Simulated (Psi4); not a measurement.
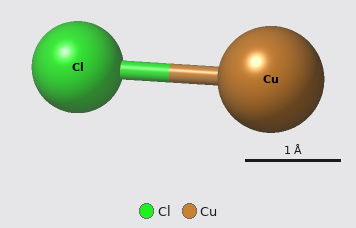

The structure as given in the input (ball-and-stick view, seen at a tilt). Sticks mark near contacts.

## Property calculation of CuCl

System: CuCl, SMILES [Cl][Cu].
Method: BP86/pcseg-2, UKS, dispersion D3(BJ), DKH3 (Psi4 1.11).

The geometry comes from this level: PBE0-D4/def2-TZVP.

## Input file (clcu.dat)
```
memory 1.6 GB

molecule m {
  0 1
  Cl
  Cu 1 r2

  r2 = 2.075996
  units angstrom
}

set {
  basis        pcseg-2
  reference    uks
  scf_type     pk
  relativistic dkh
  dkh_order    3
}

E, wfn = energy('bp86-d3bj', return_wfn=True)
oeprop(wfn, 'MULTIPOLE(3)', 'ESP_AT_NUCLEI')
print_variables()
```

Run on 1 thread of Intel Xeon (Sapphire Rapids), 16 GiB of memory available, shared host.

Run as:
```bash
psi4 clcu.dat clcu.out -n 1
```

## What the program printed
```
Psi4 1.11 release

Relativistic analytic gradients are not implemented yet, re-routing to finite differences.

   => Loading Basis Set <=

    Name: PCSEG-2
    Role: ORBITAL
    Keyword: BASIS

   => BP86-D3(BJ): Empirical Dispersion <=

        s6 =       1.000000
        s8 =       3.282200
        a1 =       0.394600
        a2 =       4.851600

         ---------------------------------------------------------
                                   SCF
                              UKS Reference
                        1 Threads,   1525 MiB Core
         ---------------------------------------------------------

  ==> Geometry <==

    Molecular point group: c2v
    Full point group: C_inf_v

    Geometry (in Angstrom), charge = 0, multiplicity = 1:

       Center              X                  Y                   Z               Mass
    ------------   -----------------  -----------------  -----------------  -----------------
         CL           0.000000000000     0.000000000000    -1.334460276050    34.968852682000
         CU           0.000000000000     0.000000000000     0.741535723950    62.929597720000

  Running in c2v symmetry.

  Rotational constants: A = ************  B =      0.17401  C =      0.17401 [cm^-1]
  Rotational constants: A = ************  B =   5216.79359  C =   5216.79359 [MHz]
  Nuclear repulsion =  125.667084551372000

  Charge       = 0
  Multiplicity = 1
  Electrons    = 46
  Nalpha       = 23
  Nbeta        = 23

  ==> Algorithm <==

  SCF Algorithm Type is PK.
  DIIS enabled.
  MOM disabled.
  Fractional occupation disabled.
  Guess Type is SAD.
  Energy threshold   = 1.00e-06
  Density threshold  = 1.00e-06
  Integral threshold = 1.00e-12

  ==> Primary Basis <==

  Basis Set: PCSEG-2
    Blend: PCSEG-2
    Number of shells: 28
    Number of basis functions: 90
    Number of Cartesian functions: 110
    Spherical Harmonics?: true
    Max angular momentum: 4

  ==> DFT Potential <==

   => LibXC <=

    Version 7.1.2

   => Composite Functional: BP86-D3BJ2B <=

    BP86 GGA Exchange-Correlation Functional

    Deriv               =              1
    GGA                 =           TRUE
    Meta                =          FALSE

    Exchange Hybrid     =          FALSE
    MP2 Hybrid          =          FALSE

   => Exchange Functionals <=

    1.0000     XC_GGA_X_B88

   => Correlation Functionals <=

    1.0000     XC_GGA_C_P86

   => LibXC Density Thresholds  <==

    XC_GGA_C_P86:  1.00E-15
    XC_GGA_X_B88:  1.00E-15

   => Molecular Quadrature <=

    Radial Scheme          =       TREUTLER
    Pruning Scheme         =           NONE
    Nuclear Scheme         =       TREUTLER

    Blocking Scheme        =         OCTREE
    BS radius alpha        =              1
    Pruning alpha          =              1
    Radial Points          =             75
    Spherical Points       =            302
    Total Points           =          42138
    Total Blocks           =            396
    Max Points             =            256
    Max Functions          =             88
    Weights Tolerance      =       1.00E-15

   => Loading Basis Set <=

    Name: (PCSEG-2 AUX)
    Role: DECON
    Keyword: BASIS_RELATIVISTIC

  ==> Integral Setup <==

  Using in-core PK algorithm.
   Calculation information:
      Number of atoms:                   2
      Number of AO shells:              28
      Number of primitives:             73
      Number of atomic orbitals:       110
      Number of basis functions:        90

      Integral cutoff                 1.00e-12
      Number of threads:                 1

  Performing in-core PK
  Using 16773120 doubles for integral storage.
  We computed 75086 shell quartets total.
  Whereas there are 82621 unique shell quartets.

  ==> DiskJK: Disk-Based J/K Matrices <==

    J tasked:                  Yes
    K tasked:                   No
    wK tasked:                  No
    Memory [MiB]:             1061
    Schwarz Cutoff:          1E-12

  Cached 100.0% of DFT collocation blocks in 0.081 [GiB].

    Computing 3-order Douglas-Kroll-Hess integrals.
    Adding Douglas-Kroll-Hess corrections to the potential integrals.
  Minimum eigenvalue in the overlap matrix is 1.8409657299E-02.
  Reciprocal condition number of the overlap matrix is 5.2217278850E-03.
    Using symmetric orthogonalization.

  ==> Pre-Iterations <==

  SCF Guess: Superposition of Atomic Densities via on-the-fly atomic UHF (no occupation information).

   -------------------------
    Irrep   Nso     Nmo
   -------------------------
     A1        38      38
     A2        10      10
     B1        21      21
     B2        21      21
   -------------------------
    Total      90      90
   -------------------------

  ==> Iterations <==

                        Total Energy        Delta E     RMS |[F,P]|

   @UKS iter SAD: -2111.22772681155539   -2.11123e+03   0.00000e+00
    Occupation by irrep:
             A1    A2    B1    B2
    DOCC [    12,    0,    5,    6 ]
    SOCC [     0,    0,    0,    0 ]
    NA   [    12,    0,    5,    6 ]
    NB   [    12,    0,    5,    6 ]

   @UKS iter   1: -2109.99557650780798    1.23215e+00   7.68993e-02 ADIIS/DIIS
    Occupation by irrep:
             A1    A2    B1    B2
    DOCC [    12,    1,    5,    5 ]
    SOCC [     0,    0,    0,    0 ]
    NA   [    12,    1,    5,    5 ]
    NB   [    12,    1,    5,    5 ]

   @UKS iter   2: -2069.11186114756583    4.08837e+01   1.94895e-01 ADIIS
   @UKS iter   3: -2105.49959501597277   -3.63877e+01   1.24318e-01 ADIIS
   @UKS iter   4: -2113.20655329124929   -7.70696e+00   1.33473e-02 ADIIS/DIIS
   @UKS iter   5: -2112.70407854744326    5.02475e-01   2.05283e-02 ADIIS/DIIS
   @UKS iter   6: -2113.37867555315279   -6.74597e-01   2.42405e-03 ADIIS/DIIS
   @UKS iter   7: -2113.38476029641879   -6.08474e-03   1.28277e-03 ADIIS/DIIS
   @UKS iter   8: -2113.38600709392176   -1.24680e-03   2.46941e-04 ADIIS/DIIS
   @UKS iter   9: -2113.38604496811240   -3.78742e-05   3.27687e-05 DIIS
   @UKS iter  10: -2113.38604556156452   -5.93452e-07   1.79807e-05 DIIS
   @UKS iter  11: -2113.38604572068107   -1.59117e-07   8.38207e-06 DIIS
   @UKS iter  12: -2113.38604576387797   -4.31969e-08   7.97212e-07 DIIS
  Energy and wave function converged.

  ==> Post-Iterations <==

   Electrons on quadrature grid:
      Nalpha   =   22.9999996207 ; deviation = -3.793e-07
      Nbeta    =   22.9999996207 ; deviation = -3.793e-07
      Ntotal   =   45.9999992414 ; deviation = -7.586e-07

   @Spin Contamination Metric:   6.039613254E-14
   @S^2 Expected:                0.000000000E+00
   @S^2 Observed:                6.039613254E-14
   @S   Expected:                0.000000000E+00
   @S   Observed:                0.000000000E+00

    Orbital Energies [Eh]
    ---------------------

    Alpha Occupied:

       1A1  -324.554357     2A1  -101.074575     3A1   -39.036123
       4A1   -33.874777     1B2   -33.872803     1B1   -33.872803
       5A1    -9.217031     6A1    -6.986482     2B2    -6.979831
       2B1    -6.979831     7A1    -4.249852     8A1    -2.721342
       3B2    -2.711784     3B1    -2.711784     9A1    -0.707889
      10A1    -0.331239     4B2    -0.280556     4B1    -0.280556
       1A2    -0.236186    11A1    -0.236183    12A1    -0.230665
       5B2    -0.221722     5B1    -0.221722

    Alpha Virtual:

      13A1    -0.147052     6B2     0.032744     6B1     0.032744
      14A1     0.138311    15A1     0.173935    16A1     0.274399
       7B2     0.320238     7B1     0.320238     8B2     0.357913
       8B1     0.357913     2A2     0.363484    17A1     0.363484
      18A1     0.522266     3A2     0.568673    19A1     0.568678
      20A1     0.596740     9B2     0.701170     9B1     0.701170
      21A1     0.969424    10B2     1.325747    10B1     1.325747
      22A1     1.336854    11B2     1.784156    11B1     1.784156
      23A1     1.788405     4A2     1.855727    24A1     1.855733
      25A1     2.067663     5A2     2.067666    12B2     2.076503
      12B1     2.076503    13B2     2.144805    13B1     2.144805
      14B2     2.154776    14B1     2.154776    26A1     2.198133
      27A1     2.431048    28A1     2.908320     6A2     2.908322
      15B2     2.912067    15B1     2.912067    16B2     2.958572
      16B1     2.958572    29A1     3.073625    30A1     3.406836
      31A1     3.454170     7A2     3.454284    17B2     3.574718
      17B1     3.574718    32A1     4.104216     8A2     9.600590
      33A1     9.600590    18B2     9.600591    18B1     9.600591
      19B2     9.605871    19B1     9.605871    34A1     9.611537
      35A1     9.611829     9A2     9.612152    10A2    12.088788
      36A1    12.088935    20B2    12.091105    20B1    12.091105
      21B2    12.104279    21B1    12.104279    37A1    12.193446
      38A1    30.703939

    Beta Occupied:

       1A1  -324.554357     2A1  -101.074575     3A1   -39.036123
       4A1   -33.874777     1B2   -33.872803     1B1   -33.872803
       5A1    -9.217031     6A1    -6.986482     2B2    -6.979831
       2B1    -6.979831     7A1    -4.249852     8A1    -2.721342
       3B2    -2.711784     3B1    -2.711784     9A1    -0.707889
      10A1    -0.331239     4B2    -0.280556     4B1    -0.280556
       1A2    -0.236186    11A1    -0.236183    12A1    -0.230665
       5B2    -0.221722     5B1    -0.221722

    Beta Virtual:

      13A1    -0.147052     6B2     0.032744     6B1     0.032744
      14A1     0.138311    15A1     0.173935    16A1     0.274399
       7B2     0.320238     7B1     0.320238     8B2     0.357913
       8B1     0.357913     2A2     0.363484    17A1     0.363484
      18A1     0.522266     3A2     0.568673    19A1     0.568678
      20A1     0.596740     9B2     0.701170     9B1     0.701170
      21A1     0.969424    10B2     1.325747    10B1     1.325747
      22A1     1.336854    11B2     1.784156    11B1     1.784156
      23A1     1.788405     4A2     1.855727    24A1     1.855733
      25A1     2.067663     5A2     2.067666    12B2     2.076503
      12B1     2.076503    13B2     2.144805    13B1     2.144805
      14B2     2.154776    14B1     2.154776    26A1     2.198133
      27A1     2.431048    28A1     2.908320     6A2     2.908322
      15B2     2.912067    15B1     2.912067    16B2     2.958572
      16B1     2.958572    29A1     3.073625    30A1     3.406836
      31A1     3.454170     7A2     3.454284    17B2     3.574718
      17B1     3.574718    32A1     4.104216     8A2     9.600590
      33A1     9.600590    18B2     9.600591    18B1     9.600591
      19B2     9.605871    19B1     9.605871    34A1     9.611537
      35A1     9.611829     9A2     9.612152    10A2    12.088788
      36A1    12.088935    20B2    12.091105    20B1    12.091105
      21B2    12.104279    21B1    12.104279    37A1    12.193446
      38A1    30.703939

    Final Occupation by Irrep:
             A1    A2    B1    B2
    DOCC [    12,    1,    5,    5 ]
    SOCC [     0,    0,    0,    0 ]
    NA   [    12,    1,    5,    5 ]
    NB   [    12,    1,    5,    5 ]

  @UKS Final Energy: -2113.38604576387797

   => Energetics <=

    Nuclear Repulsion Energy =            125.6670845513719996
    One-Electron Energy =               -3187.3993308139506553
    Two-Electron Energy =                1044.2365003839677229
    DFT Exchange-Correlation Energy =     -95.8882226842338525
    Empirical Dispersion Energy =          -0.0020772010330193
    VV10 Nonlocal Energy =                  0.0000000000000000
    Total Energy =                      -2113.3860457638779735

  UHF NO Occupations:
  HONO-2 :   11 A1 2.0000000
  HONO-1 :   12 A1 2.0000000
  HONO-0 :    5 B1 2.0000000
  LUNO+0 :   13 A1 0.0000000
  LUNO+1 :   14 A1 0.0000000
  LUNO+2 :   15 A1 0.0000000
  LUNO+3 :   16 A1 0.0000000

Computation Completed

Properties will be evaluated at   0.000000,   0.000000,   0.000000 [a0]

Properties computed using the SCF density matrix

 Multipole Moments:

 ------------------------------------------------------------------------------------
     Multipole            Electronic (a.u.)      Nuclear  (a.u.)        Total (a.u.)
 ------------------------------------------------------------------------------------

 L = 1.  Multiply by 2.5417464519 to convert [e a0] to [Debye]
 Dipole X            :          0.0000000            0.0000000            0.0000000
 Dipole Y            :          0.0000000            0.0000000            0.0000000
 Dipole Z            :          3.9528314           -2.2323121            1.7205193
 Magnitude           :                                                    1.7205193

 ------------------------------------------------------------------------------------

	total time  =          6 seconds =       0.10 minutes

Properties will be evaluated at   0.000000,   0.000000,   0.000000 [a0]
OEProp: No title given, name of density matrix used for the following properties is 'SCF alpha density'

 Multipole Moments:

 ------------------------------------------------------------------------------------
     Multipole            Electronic (a.u.)      Nuclear  (a.u.)        Total (a.u.)
 ------------------------------------------------------------------------------------

 L = 1.  Multiply by 2.5417464519 to convert [e a0] to [Debye]
 Dipole X            :          0.0000000            0.0000000            0.0000000
 Dipole Y            :          0.0000000            0.0000000            0.0000000
 Dipole Z            :          3.9528314           -2.2323121            1.7205193
 Magnitude           :                                                    1.7205193

 L = 2.  Multiply by 1.3450342976 to convert [e a0^2] to [Debye ang]
 Quadrupole XX       :        -19.2799419            0.0000000          -19.2799419
 Quadrupole XY       :          0.0000000            0.0000000            0.0000000
 Quadrupole XZ       :          0.0000000            0.0000000            0.0000000
 Quadrupole YY       :        -19.2799420            0.0000000          -19.2799420
 Quadrupole YZ       :          0.0000000            0.0000000            0.0000000
 Quadrupole ZZ       :       -182.4404672          165.0535935          -17.3868738
 Traceless XX        :         54.3868418          -55.0178645           -0.6310227
 Traceless YY        :         54.3868418          -55.0178645           -0.6310227
 Traceless ZZ        :       -108.7736835          110.0357290            1.2620455

 L = 3.  Multiply by 0.7117614979 to convert [e a0^3] to [Debye ang^2]
 Octupole XXX        :          0.0000000            0.0000000            0.0000000
 Octupole XXY        :          0.0000000            0.0000000            0.0000000
 Octupole XXZ        :         13.8876453            0.0000000           13.8876453
 Octupole XYY        :          0.0000000            0.0000000            0.0000000
 Octupole XYZ        :          0.0000000            0.0000000            0.0000000
 Octupole XZZ        :          0.0000000            0.0000000            0.0000000
 Octupole YYY        :          0.0000000            0.0000000            0.0000000
 Octupole YYZ        :         13.8876454            0.0000000           13.8876454
 Octupole YZZ        :          0.0000000            0.0000000            0.0000000
 Octupole ZZZ        :        239.3147067         -192.8252038           46.4895029

 ------------------------------------------------------------------------------------

 Electrostatic potentials at the nuclear coordinates:
 ---------------------------------------------
   Center     Electrostatic Potential (a.u.)
 ---------------------------------------------
    1 CL           -64.504017912260
    2 CU           -135.568859871477
 ---------------------------------------------

  Variable Map:
  ----------------------------------------------------------------------------
  "BP86-D3(BJ) DISPERSION CORRECTION ENERGY" =>      -0.002077201033
  "CURRENT ENERGY"                           =>   -2113.386045763878
  "CURRENT REFERENCE ENERGY"                 =>   -2113.386045763878
  "DD SOLVATION ENERGY"                      =>       0.000000000000
  "DFT FUNCTIONAL TOTAL ENERGY"              =>   -2113.383968562845
  "DFT TOTAL ENERGY"                         =>   -2113.386045763878
  "DFT VV10 ENERGY"                          =>       0.000000000000
  "DFT XC ENERGY"                            =>     -95.888222684234
  "DISPERSION CORRECTION ENERGY"             =>      -0.002077201033
  "ESP AT CENTER 1"                          =>     -64.504017912260
  "ESP AT CENTER 2"                          =>    -135.568859871477
  "GRID ELECTRONS ALPHA"                     =>      22.999999620694
  "GRID ELECTRONS BETA"                      =>      22.999999620694
  "GRID ELECTRONS TOTAL"                     =>      45.999999241387
  "NUCLEAR REPULSION ENERGY"                 =>     125.667084551372
  "ONE-ELECTRON ENERGY"                      =>   -3187.399330813951
  "PCM POLARIZATION ENERGY"                  =>       0.000000000000
  "PE ENERGY"                                =>       0.000000000000
  "SCF ITERATION ENERGY"                     =>   -2113.386045763878
  "SCF ITERATIONS"                           =>      12.000000000000
  "SCF TOTAL ENERGY"                         =>   -2113.386045763878
  "TWO-ELECTRON ENERGY"                      =>    1044.236500383968
  "XC GRID RADIAL POINTS"                    =>      75.000000000000
  "XC GRID SPHERICAL POINTS"                 =>     302.000000000000
  "XC GRID TOTAL POINTS"                     =>   42138.000000000000

  Array Variable Map:
  ----------------------------------------------------------------------------
  "CURRENT DIPOLE"                           =>       0.000000000000 ... 1.720519305744 1 by 3
  "DIPOLE"                                   =>       0.000000000000 ... 1.720519305744 1 by 3
  "OCTUPOLE"                                 =>       0.000000000000 ... 46.489502921965 1 by 10
  "QUADRUPOLE"                               =>     -19.279941948478 ... -17.386873767818 1 by 6
  "SCF DIPOLE"                               =>       0.000000000000 ... 1.720519305744 1 by 3
  "SCF TOTAL ENERGIES"                       =>   -2111.227726811555 ... -2113.386045763878 1 by 13

    Psi4 run time: 0:00:06.94
```

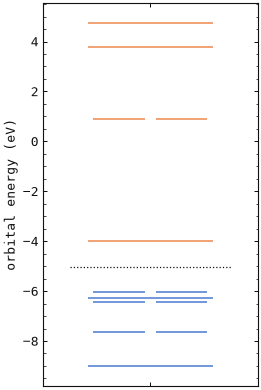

Orbital energies near the frontier; the dotted line parts filled from empty levels, and levels within 0.02 eV of each other stand side by side. Highest filled −6.03 eV, lowest empty −4.00 eV, 2.03 eV apart.

## Summary

| quantity | value |
| --- | --- |
| outcome | converged |
| total energy | −2113.386046 hartree |
| dispersion energy | −0.002077 hartree |
| basis functions | 90 |
| HOMO | −6.03 eV |
| LUMO | −4.00 eV |
| dipole moment | 4.37 D |
| wall time | 8.4 s |
| peak memory | 0.5 GiB |
